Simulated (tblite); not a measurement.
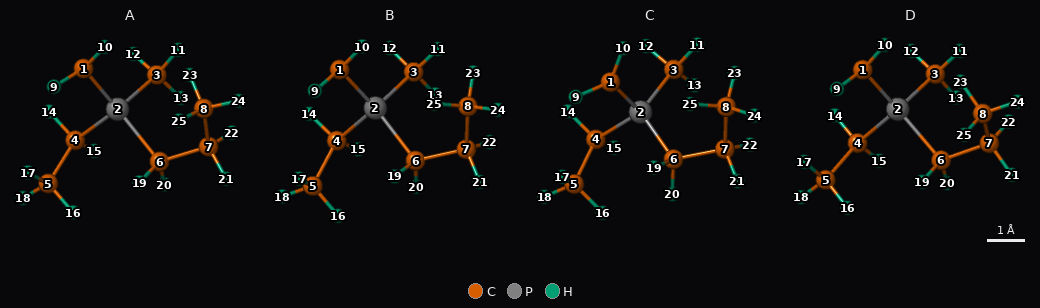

4 geometries from one relaxation of C$_{7}$H$_{17}$P, in shuffled order. Style: ball-and-stick. Shown at a tilt.

All numbers below come from GFN2-xTB geometry optimisation, gas phase (tblite 0.8.0). 

Q: Order the frames from highest to lowest energy.

A: C, B, A, D. They are steps 0, 21, 48, 128, at +1.485 eV, +0.149 eV, +0.038 eV relative to the last. The energy falls by 1.485 eV in 128 geometry steps. H23 moves most after the best rigid fit: 1.13 Å. By element the largest moves are H 1.13 Å, C 0.44 Å, P 0.14 Å. Near-neighbour distances that change, for instance: P2–C6 1.772 → 1.907 Å, P2–C3 1.766 → 1.825 Å, C1–P2 1.648 → 1.706 Å, C3–H12 1.139 → 1.089 Å. Bond angles that change, for instance: C1–P2–C6 108.1° → 133.9°, C3–P2–C6 117.6° → 101.4°, P2–C1–H10 122.8° → 111.5°. Groups turn about C7–C8 by about 35°, P2–C6 by about 20°.
